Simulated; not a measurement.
# CO2 (CO2-I): the structure under pressure, part 4 of 4

Aim: for CO2 (CO2-I), follow the structure under pressure.

DFT LDA, scalar-relativistic, plane waves, PAW. The steps go on from the part before.

## 5. Cell and atoms relaxed at 30 GPa

It takes the final geometry of step 4.

input.yaml reads:

```yaml
crystal:
  lattice:
    - [4.684912684, 0.0, 0.0]
    - [0.0, 4.684912684, 0.0]
    - [0.0, 0.0, 4.684912684]
  atoms:
    - { symbol: C, position: [0.0, 0.0, 0.0] }
    - { symbol: C, position: [0.5, 0.0, 0.5] }
    - { symbol: C, position: [0.5, 0.5, 0.0] }
    - { symbol: C, position: [0.0, 0.5, 0.5] }
    - { symbol: O, position: [0.1419398765, 0.1419398765, 0.1419398765] }
    - { symbol: O, position: [0.8580601235, 0.8580601235, 0.8580601235] }
    - { symbol: O, position: [0.3580601235, 0.8580601235, 0.6419398765] }
    - { symbol: O, position: [0.6419398765, 0.1419398765, 0.3580601235] }
    - { symbol: O, position: [0.6419398765, 0.3580601235, 0.8580601235] }
    - { symbol: O, position: [0.3580601235, 0.6419398765, 0.1419398765] }
    - { symbol: O, position: [0.8580601235, 0.6419398765, 0.3580601235] }
    - { symbol: O, position: [0.1419398765, 0.3580601235, 0.6419398765] }
scf:
  occupations: { method: fixed }
output:
  forces: true
  stress: true
  eigenvalues: true
  write_density: true
  write_potential: true
  elf: true
  volumetric_format: npy
hamiltonian:
  xc: lda
basis:
  ecutwfc: 600
kpoints:
  mp_grid: { grid: [4, 4, 4] }
relax:
  f_tol: 0.003
  max_steps: 60
  cell: { stress_tol: 0.03, p_target: 30 }
```

On the command line:

```console
> dft run input.yaml --threads 3 --pin off --max-ram 8192MiB --backend cpu --events-out ev --progress --plain --runs-dir out
```

What it wrote:

```text
Warning: RAYON_NUM_THREADS=3 ignored (pool sized by the plan → 3); use --threads N
Engine: dft, aarch64-unknown-linux-gnu
Pseudopotentials: kind: paw
Pseudopotential: C, paw, valence charge 4, recommended cutoff 420 eV (normal), C.paw
Pseudopotential: O, paw, valence charge 6, recommended cutoff 420 eV (normal), O.paw
Functional definition: SPW92
  exchange = slater_x
  correlation = pw_c
Crystal: 12 atoms, lattice volume = 102.826 Å³
Basis set: ecut = 600 eV, 3407 PW (Γ)
Bands: 44, of which v1, the nominal top of the filled ones, is band 32 counted from 1 (31 counted from 0)
Symmetry: 24 space group operations
Space group: Pa-3 (ITA 205), of the structure as read, at distance tolerance 4.7e-5 Å
k-points: 11 of 64
Non-local potential: C, projectors of the file, l = 0: 2, l = 1: 2, l = 2: 1
Non-local potential: O, projectors of the file, l = 0: 2, l = 1: 2, l = 2: 1
PAW form: soft (Blöchl's): semilocal exchange-correlation on the pseudo side does not see the compensation charge
PAW frozen core: C, regenerated for the run's functional, and the local potential with it (the file was generated under x = pbe(κ = 0.804, μ = 0.2195149727645171), c = pbe(β = 0.06672455060314922))
PAW frozen core: O, regenerated for the run's functional, and the local potential with it (the file was generated under x = pbe(κ = 0.804, μ = 0.2195149727645171), c = pbe(β = 0.06672455060314922))
PAW one-centre angular grid: C, 110 points (default); XC on 64 Gauss nodes
PAW one-centre angular grid: O, 110 points (default); XC on 64 Gauss nodes
Initial density: superposition of atomic densities (neutral atoms: chi_scale 0, normalization atom), corrected by the library's trained network
Initial wavefunctions: pseudopotential atomic-orbital guess
Functional: x = slater, c = lda
SCF iter   1: F=—  HF=-5406.546650 eV  |F-HF|=—  |Δ(HF+E_count)|=         —  Δρ=2.00e-2  dr2=3.01e-1  ethr=1.77e-3  ⟨swp⟩=5.0  Hψ=1766  notcnv=0  defer=99
preconditioner: auto → Resta (q_TF=auto, 2.521 Å⁻¹)  ε∞=4.0  [insulator: Δε(μ)=6.647 eV  Ē_g=16.980 eV  n_scr=26 (ndim 8)  ℏωp=29.3 eV  f_vac=0.019  ε∞_Penn≈4.0]
SCF iter   2: F=—  HF=-5406.470658 eV  |F-HF|=—  |Δ(HF+E_count)|=   7.60e-2  Δρ=4.81e-3  dr2=9.17e-3  ethr=4.70e-4  ⟨swp⟩=2.2  Hψ=909  notcnv=0  defer=102
SCF iter   3: F=—  HF=-5406.469690 eV  |F-HF|=—  |Δ(HF+E_count)|=   9.68e-4  Δρ=2.51e-3  dr2=3.08e-3  ethr=1.43e-5  ⟨swp⟩=2.9  Hψ=814  notcnv=0  defer=103
SCF iter   4: F=—  HF=-5406.469406 eV  |F-HF|=—  |Δ(HF+E_count)|=   2.84e-4  Δρ=7.95e-4  dr2=3.18e-4  ethr=4.82e-6  ⟨swp⟩=1.0  Hψ=440  notcnv=0  defer=102
SCF iter   5: F=—  HF=-5406.469401 eV  |F-HF|=—  |Δ(HF+E_count)|=   5.43e-6  Δρ=1.32e-4  dr2=7.10e-6  ethr=4.97e-7  ⟨swp⟩=2.7  Hψ=810  notcnv=0  defer=44
SCF iter   6: F=—  HF=-5406.469394 eV  |F-HF|=—  |Δ(HF+E_count)|=   6.60e-6  Δρ=1.89e-5  dr2=4.22e-7  ethr=1.11e-8  ⟨swp⟩=2.4  Hψ=738  notcnv=0  defer=44
SCF iter   7: F=-5406.469394 eV  HF=-5406.469394 eV  |F-HF|=1.07e-8  |Δ(HF+E_count)|=   1.75e-7  Δρ=5.93e-6  dr2=2.55e-8  ethr=1.56e-10  ⟨swp⟩=14.5  Hψ=3589  notcnv=0
SCF 1 converged in 7 iterations: F = -5406.469394 eV  dr2 = 2.55e-8
relax step   1: F+E_penalty+E_count = -5406.46939438 eV  Δ(F+E_penalty+E_count) = +0.000e0 eV  max|allowed force component| = 1.881e-3 eV/Å  Δτ_max = 0.0000 Å  P = +20.009 GPa  Ω = 102.826 Å³  (7 SCF iters, dr2 threshold 1.00e-7 eV, accepted)
Crystal: 12 atoms, lattice volume = 90.912 Å³
Basis set: ecut = 600 eV, 2969 PW (Γ)
Initial density: handed on by an earlier stage of this run
Initial wavefunctions: those handed on with the density
iter 1 solved again at ethr=4.34e-4 eV; its pass at ethr=3.10e-3 eV (dr2=2.78e-1 eV) is discarded
SCF iter   1: F=—  HF=-5404.450770 eV  |F-HF|=—  |Δ(HF+E_count)|=         —  Δρ=2.06e-2  dr2=2.65e-1  ethr=4.34e-4  ⟨swp⟩=1.6  Hψ=1958  notcnv=0  defer=57
preconditioner: auto → Resta (q_TF=auto, 2.573 Å⁻¹)  ε∞=4.1  [insulator: Δε(μ)=6.543 eV  Ē_g=17.561 eV  n_scr=26 (ndim 8)  ℏωp=31.2 eV  f_vac=0.002  ε∞_Penn≈4.1]
SCF iter   2: F=—  HF=-5404.366040 eV  |F-HF|=—  |Δ(HF+E_count)|=   8.47e-2  Δρ=8.83e-3  dr2=3.63e-2  ethr=4.14e-4  ⟨swp⟩=2.1  Hψ=755  notcnv=0  defer=102
SCF iter   3: F=—  HF=-5404.354745 eV  |F-HF|=—  |Δ(HF+E_count)|=   1.13e-2  Δρ=3.27e-3  dr2=5.85e-3  ethr=5.68e-5  ⟨swp⟩=2.2  Hψ=801  notcnv=0  defer=103
SCF iter   4: F=—  HF=-5404.353205 eV  |F-HF|=—  |Δ(HF+E_count)|=   1.54e-3  Δρ=6.43e-4  dr2=1.73e-4  ethr=9.14e-6  ⟨swp⟩=2.3  Hψ=781  notcnv=0  defer=103
SCF iter   5: F=—  HF=-5404.353243 eV  |F-HF|=—  |Δ(HF+E_count)|=   3.81e-5  Δρ=1.06e-4  dr2=5.83e-6  ethr=2.70e-7  ⟨swp⟩=2.6  Hψ=711  notcnv=0  defer=45
SCF iter   6: F=-5404.353244 eV  HF=-5404.353244 eV  |F-HF|=1.32e-7  |Δ(HF+E_count)|=   1.06e-6  Δρ=2.46e-5  dr2=2.51e-7  ethr=1.87e-9  ⟨swp⟩=15.5  Hψ=4118  notcnv=0
SCF 2 converged in 6 iterations: F = -5404.353244 eV  dr2 = 2.51e-7
relax step   2: F+E_penalty+E_count = -5404.35324375 eV  Δ(F+E_penalty+E_count) = +2.116e0 eV  max|allowed force component| = 3.519e-2 eV/Å  Δτ_max = 0.0432 Å  P = +38.701 GPa  Ω = 90.912 Å³  energy of the carried Pulay correction = +3.509e-3 eV  (6 SCF iters, dr2 threshold 1.20e-6 eV, accepted)
Crystal: 12 atoms, lattice volume = 96.184 Å³
Basis set: ecut = 600 eV, 3191 PW (Γ)
iter 1 solved again at ethr=1.19e-4 eV; its pass at ethr=3.10e-3 eV (dr2=7.63e-2 eV) is discarded
SCF iter   1: F=—  HF=-5405.489211 eV  |F-HF|=—  |Δ(HF+E_count)|=         —  Δρ=1.01e-2  dr2=7.05e-2  ethr=1.19e-4  ⟨swp⟩=1.9  Hψ=2012  notcnv=0  defer=51
preconditioner: auto → Resta (q_TF=auto, 2.549 Å⁻¹)  ε∞=4.1  [insulator: Δε(μ)=6.563 eV  Ē_g=17.253 eV  n_scr=26 (ndim 8)  ℏωp=30.3 eV  f_vac=0.012  ε∞_Penn≈4.1]
SCF iter   2: F=—  HF=-5405.467589 eV  |F-HF|=—  |Δ(HF+E_count)|=   2.16e-2  Δρ=4.24e-3  dr2=9.26e-3  ethr=1.10e-4  ⟨swp⟩=2.0  Hψ=796  notcnv=0  defer=102
SCF iter   3: F=—  HF=-5405.464800 eV  |F-HF|=—  |Δ(HF+E_count)|=   2.79e-3  Δρ=1.67e-3  dr2=1.75e-3  ethr=1.45e-5  ⟨swp⟩=2.7  Hψ=783  notcnv=0  defer=103
SCF iter   4: F=—  HF=-5405.464353 eV  |F-HF|=—  |Δ(HF+E_count)|=   4.47e-4  Δρ=3.19e-4  dr2=4.78e-5  ethr=2.74e-6  ⟨swp⟩=2.3  Hψ=779  notcnv=0  defer=103
SCF iter   5: F=—  HF=-5405.464362 eV  |F-HF|=—  |Δ(HF+E_count)|=   8.70e-6  Δρ=5.13e-5  dr2=1.51e-6  ethr=7.47e-8  ⟨swp⟩=2.5  Hψ=704  notcnv=0  defer=44
SCF iter   6: F=-5405.464363 eV  HF=-5405.464363 eV  |F-HF|=2.43e-8  |Δ(HF+E_count)|=   3.82e-7  Δρ=1.36e-5  dr2=5.51e-8  ethr=1.87e-9  ⟨swp⟩=14.2  Hψ=3779  notcnv=0
SCF 3 converged in 6 iterations: F = -5405.464363 eV  dr2 = 5.51e-8
relax step   3: F+E_penalty+E_count = -5405.46436253 eV  Δ(F+E_penalty+E_count) = -1.111e0 eV  max|allowed force component| = 1.734e-2 eV/Å  Δτ_max = 0.0198 Å  P = +28.968 GPa  Ω = 96.184 Å³  energy of the carried Pulay correction = +1.904e-3 eV  (6 SCF iters, dr2 threshold 1.20e-6 eV, accepted)
[... 8 lines left out ...]
relax step   4: F+E_penalty+E_count = -5405.37200412 eV  Δ(F+E_penalty+E_count) = +9.236e-2 eV  max|allowed force component| = 8.470e-3 eV/Å  Δτ_max = 0.0017 Å  P = +29.864 GPa  Ω = 95.681 Å³  energy of the carried Pulay correction = +2.054e-3 eV  (4 SCF iters, dr2 threshold 1.20e-6 eV, accepted)
[... 9 lines left out ...]
relax step   5: F+E_penalty+E_count = -5405.37058113 eV  Δ(F+E_penalty+E_count) = +1.423e-3 eV  max|allowed force component| = 8.047e-2 eV/Å  Δτ_max = 0.0014 Å  P = +30.568 GPa  Ω = 95.677 Å³  energy of the carried Pulay correction = +2.055e-3 eV  (5 SCF iters, dr2 threshold 4.65e-8 eV, rejected (line search))
[... 11 lines left out ...]
relax step   6: F+E_penalty+E_count = -5405.36425924 eV  Δ(F+E_penalty+E_count) = +7.745e-3 eV  max|allowed force component| = 3.866e-5 eV/Å  Δτ_max = 0.0000 Å  P = +29.999 GPa  Ω = 95.640 Å³  energy of the carried Pulay correction = +2.066e-3 eV  (7 SCF iters, accepted)
Initial wavefunctions: pseudopotential atomic-orbital guess (no wavefunctions were taken with the density)
iter 1 solved again at ethr=6.58e-8 eV; its pass at ethr=3.10e-3 eV (dr2=4.21e-5 eV) is discarded
SCF iter   1: F=—  HF=-5405.362300 eV  |F-HF|=—  |Δ(HF+E_count)|=         —  Δρ=1.15e-4  dr2=8.98e-7  ethr=6.58e-8  ⟨swp⟩=3.3  Hψ=3068  notcnv=0  defer=103
preconditioner: auto → Resta (q_TF=auto, 2.552 Å⁻¹)  ε∞=4.1  [insulator: Δε(μ)=6.603 eV  Ē_g=17.319 eV  n_scr=26 (ndim 8)  ℏωp=30.4 eV  f_vac=0.009  ε∞_Penn≈4.1]
SCF iter   2: F=—  HF=-5405.362302 eV  |F-HF|=—  |Δ(HF+E_count)|=   2.01e-6  Δρ=5.95e-5  dr2=2.39e-7  ethr=1.40e-9  ⟨swp⟩=2.1  Hψ=627  notcnv=0  defer=93
SCF iter   3: F=—  HF=-5405.362302 eV  |F-HF|=—  |Δ(HF+E_count)|=   3.17e-7  Δρ=1.28e-6  dr2=1.01e-9  ethr=3.73e-10  ⟨swp⟩=1.1  Hψ=441  notcnv=0  defer=93
SCF iter   4: F=—  HF=-5405.362302 eV  |F-HF|=—  |Δ(HF+E_count)|=  4.64e-10  Δρ=6.29e-7  dr2=1.13e-10  ethr=1.00e-12  ⟨swp⟩=14.0  Hψ=3402  notcnv=0
SCF iter   5: F=-5405.362302 eV  HF=-5405.362302 eV  |F-HF|=3.09e-11  |Δ(HF+E_count)|=  1.82e-11  Δρ=2.56e-7  dr2=3.47e-11  ethr=1.00e-12  ⟨swp⟩=6.6  Hψ=2254  notcnv=0
SCF 7 converged in 5 iterations: F = -5405.362302 eV  dr2 = 3.47e-11
relax step   7: F+E_penalty+E_count = -5405.36230192 eV  Δ(F+E_penalty+E_count) = +1.957e-3 eV  max|allowed force component| = 9.297e-4 eV/Å  Δτ_max = 0.0000 Å  P = +30.004 GPa  Ω = 95.640 Å³  stress off target by 3.68e-3 GPa  SCF on the basis re-selected at this cell (its energy is not comparable with the rows above)  (5 SCF iters)
basis re-selected at this cell: Δ(F+E_penalty+E_count) = +1.957e-3 eV, ΔP = +0.004 GPa vs the last step (what re-selecting the basis moved, of the pressure what is left beyond the Pulay correction that the steps carried, after the strain that the cell walked since its last selection, with what the two solves' SCF thresholds leave and, on support functions, any second-order correction that the steps lacked; it is no measure of the basis error at this ecutwfc). This SCF's stress stands 3.68e-3 GPa from its target on what of the cell is left free (relax.cell.stress_tol is 3.00e-2 GPa) and its largest allowed force component is 9.30e-4 eV/Å (relax.f_tol is 3.00e-3 eV/Å): within both
SCF converged after 5 iterations
Free energy (F): -5405.362302 eV
Harris-Foulkes:  -5405.362302 eV  (|F-HF|=3.09e-11)
Internal energy: -5405.362302 eV  (E = F + TS)
E sigma→0 (E₀):  -5405.362302 eV
Fermi energy:    4.102840 eV
--- Per-component energies (eV) ---
  E_band       = -258.903962
  E_kinetic    = 1766.245305
  E_local      = -3308.678015  (includes V_loc(G=0)·N_el)
  E_nonlocal   = 528.685225
  E_hartree    = 1029.525815
  E_xc         = -760.923602
  E_vxc        = -970.067237  (∫ρ·V_xc dr)
  E_paw        = -1552.364931  (= ΣΔE_a)
  E_vpaw       = -334.145580  (= ΣTr[D̂ρ^β])
  E_aug_tail   = 0.004983  (compensation charges beyond the density's cutoff)
  E_ewald      = -3108.883784
  E_core_change = 1.026702  (= ΣΔE_core)
  E_smearing   = -0.000000  (= −TS)
  E_closure    = 0.000000  (closes the sum)
  Σ components = -5405.362302   (vs F -5405.362302, Δ=0.00e0)
--- Forces (eV/Å), atoms counted from 1 ---
  atom   1  C     -0.00000000     0.00000000    -0.00000000
  atom   2  C      0.00000000    -0.00000000     0.00000000
  atom   3  C      0.00000000    -0.00000000    -0.00000000
  atom   4  C      0.00000000    -0.00000000    -0.00000000
  atom   5  O      0.00092966     0.00092966     0.00092966
  atom   6  O     -0.00092966    -0.00092966    -0.00092966
  atom   7  O     -0.00092966    -0.00092966     0.00092966
  atom   8  O      0.00092966     0.00092966    -0.00092966
  atom   9  O      0.00092966    -0.00092966    -0.00092966
  atom  10  O     -0.00092966     0.00092966     0.00092966
  atom  11  O     -0.00092966     0.00092966    -0.00092966
  atom  12  O      0.00092966    -0.00092966     0.00092966
  max |Σ_I F_I| component: 2.19e-17 eV/Å
--- Stress (GPa, compression-positive) ---
       30.003675      -0.000000       0.000000
       -0.000000      30.003675      -0.000000
        0.000000      -0.000000      30.003675
  P = ⅓ Tr σ = 30.0037 GPa (300.037 kbar)
--- Band table (eV; the first three rows and the last of 11) ---
  k-point 0: bands = ["-18.2756", "-16.6707", "-16.6707", "-16.6707", "-16.2560", "-16.2560", "-16.2560", "-15.7702", "-3.4938", "-3.4938", "-3.4938", "-2.5524", "-2.5524", "-2.5524", "-1.4596", "-1.4596", "-1.1878", "-0.4512", "-0.2908", "-0.2908", "-0.2908", "1.1639", "1.1639", "1.1639", "1.4416", "1.4416", "1.4416", "3.3450", "3.3450", "3.3450", "4.1028", "4.1028", "11.0421", "11.0421", "11.0421", "12.2239", "12.2239", "12.3980", "13.5196", "13.5196", "13.5196", "16.7207", "16.7207", "16.7207"]
  k-point 1: bands = ["-18.1083", "-17.0614", "-16.6736", "-16.6712", "-16.2033", "-16.1790", "-16.1163", "-15.8377", "-3.6055", "-3.4544", "-3.4019", "-3.0862", "-2.2814", "-2.2213", "-1.5925", "-1.5709", "-0.9798", "-0.8725", "-0.5229", "-0.3822", "-0.0313", "0.9561", "1.1269", "1.1646", "1.6440", "1.8160", "2.1748", "3.3168", "3.3448", "3.6192", "3.6486", "4.0899", "10.8787", "11.2501", "11.2549", "11.7146", "12.1593", "12.9538", "13.1142", "13.2387", "13.3112", "16.0707", "17.0243", "17.0723"]
  k-point 2: bands = ["-17.6537", "-17.6537", "-16.6735", "-16.6735", "-16.1064", "-16.1064", "-16.0043", "-16.0043", "-3.5547", "-3.5547", "-3.3329", "-3.3329", "-1.9719", "-1.9719", "-1.6504", "-1.6504", "-1.3772", "-1.3772", "-0.1593", "-0.1593", "0.3244", "0.3244", "0.9255", "0.9255", "2.5994", "2.5994", "2.8006", "2.8006", "3.0989", "3.0989", "3.9660", "3.9660", "10.9699", "10.9699", "11.5939", "11.5939", "12.2607", "12.2607", "12.9355", "12.9355", "14.5833", "14.5833", "17.3478", "17.3478"]
  k-point 10: bands = ["-17.0905", "-17.0905", "-17.0905", "-17.0905", "-16.1726", "-16.1726", "-16.1726", "-16.1726", "-3.6199", "-3.6199", "-3.6199", "-3.6199", "-2.1613", "-2.1613", "-2.1613", "-2.1613", "0.4316", "0.4316", "0.4316", "0.4316", "0.6157", "0.6157", "0.6157", "0.6157", "2.6828", "2.6828", "2.6828", "2.6828", "3.0016", "3.0016", "3.0016", "3.0016", "10.8095", "10.8095", "10.8095", "10.8095", "13.3776", "13.3776", "13.3776", "13.3776", "15.4907", "15.4907", "15.4907", "15.4907"]
--- Relaxed structure (6 steps of the walk, 5 accepted, 1 SCFs on fresh bases) ---
  F+E_penalty+E_count = -5405.36230192 eV   max|allowed force component| = 9.297e-4 eV/Å   (the final SCF, on the basis selected at the relaxed cell)
  cell:  # Å, volume = 95.6398 Å³
    - [4.573122509122582, 1.8490933643142866e-32, -3.209883240645393e-35]
    - [1.8490933643142866e-32, 4.573122509122582, 0.0]
    - [-3.209883240645393e-35, 0.0, 4.573122509122582]
  atoms:
    - { symbol: C, position: [1.7935375541702837e-19, -1.8513936043048e-19, 2.8928025067263154e-20] }
    - { symbol: C, position: [0.49999999999999994, -1.8513936043047914e-19, 0.49999999999999994] }
    - { symbol: C, position: [0.49999999999999994, 0.49999999999999994, 2.892802506726272e-20] }
    - { symbol: C, position: [1.793537554170255e-19, 0.49999999999999994, 0.49999999999999994] }
    - { symbol: O, position: [0.14503332949850906, 0.14503332949850906, 0.14503332949850906] }
    - { symbol: O, position: [0.8549666705014909, 0.8549666705014909, 0.8549666705014909] }
    - { symbol: O, position: [0.3549666705014909, 0.8549666705014909, 0.645033329498509] }
    - { symbol: O, position: [0.645033329498509, 0.14503332949850906, 0.3549666705014909] }
    - { symbol: O, position: [0.645033329498509, 0.3549666705014909, 0.8549666705014909] }
    - { symbol: O, position: [0.3549666705014909, 0.645033329498509, 0.14503332949850906] }
    - { symbol: O, position: [0.8549666705014909, 0.645033329498509, 0.3549666705014909] }
    - { symbol: O, position: [0.14503332949850906, 0.3549666705014909, 0.645033329498509] }
```

Wall time 15 s (3 threads of Arm Neoverse V1, shared host); peak memory 0.45 GiB.

Relaxation path:

```csv
step,E - E(step 1) (eV/cell),largest force component (eV/Å),pressure (GPa),volume (Å³)
1,0.0000,0.0019,20.01,102.83
2,2.1161,0.0352,38.70,90.91
3,1.0050,0.0173,28.97,96.18
4,1.0974,0.0085,29.86,95.68
5,1.0988,0.0805,30.57,95.68
6,1.1051,0.0000,30.00,95.64
7,1.1071,0.0009,30.00,95.64
```

Step 1 is the start. Step 7 repeats the geometry before it on a plane-wave basis chosen anew for that cell, so its energy need not be comparable with the rows above. Step 5 was tried and not accepted.

«Before» is this run's own start.

|  | before | after | change |
| --- | --- | --- | --- |
| a (Å) | 4.685 | 4.573 | -2.4 % |
| b (Å) | 4.685 | 4.573 | -2.4 % |
| c (Å) | 4.685 | 4.573 | -2.4 % |
| volume (Å³/atom) | 8.57 | 7.97 | -7.0 % |
| shortest distance (Å) | 1.152 | 1.149 | -0.3 % |
| space group (0.01 Å) | Pa-3 | Pa-3 | same |

The run keeps the 24 symmetry operations of the start, so it could not have lowered the symmetry.

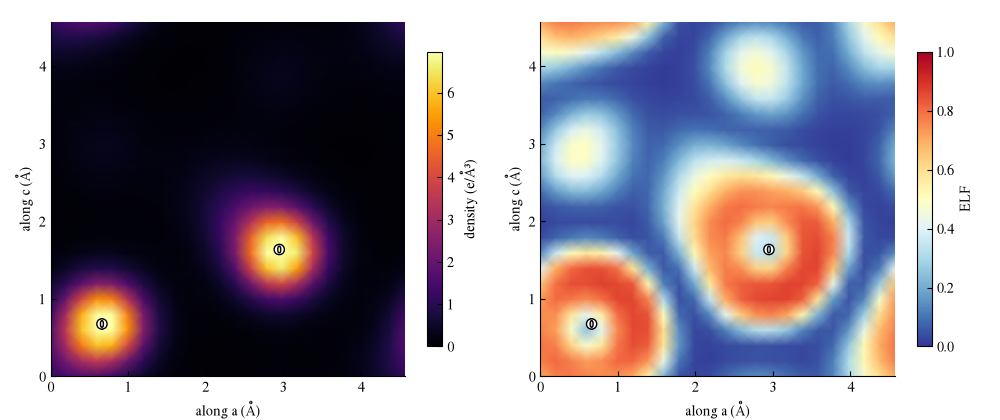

Density (left) and ELF (right) in a lattice plane of the grid's cell (edges 4.57 and 4.57 Å, at 0.145 of the third edge), which holds O. Only atoms in the plane are labelled. Both are smooth fields of the valence electrons: close to the nuclei they are not physical.

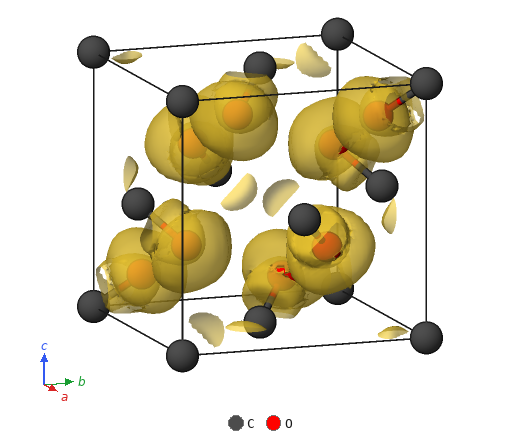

Surface of ELF = 0.76, drawn in one cell.

Outside the cores ELF peaks at 0.88 beside O, off the lines to its neighbours, 0.6 Å from O; 0.82 between the atoms, 0.6 Å from C.

## 6. Summary of results

What follows sums up all 4 parts.

| step | volume (Å³/atom) | pressure (GPa) | energy above the lowest (meV/atom) | gap on the mesh (eV) | time |
| --- | --- | --- | --- | --- | --- |
| 2 | 10.38 | 5.0 | 0.0 | 7.22 | 19 s |
| 3 | 9.53 | 10.0 | 38.6 | 7.07 | 17 s |
| 4 | 8.57 | 20.0 | 126.0 | 6.80 | 12 s |
| 5 | 7.97 | 30.0 | 218.2 | 6.60 | 15 s |

In words: From 5 to 30 GPa the volume falls by 23.2 %, and the gap on the mesh goes from 7.22 eV to 6.60 eV. The space group stays Pa-3, which the runs' symmetry holds.

The gaps are Kohn-Sham values of a semilocal functional, not quasiparticle or optical gaps. Such gaps usually fall short of the measured ones.
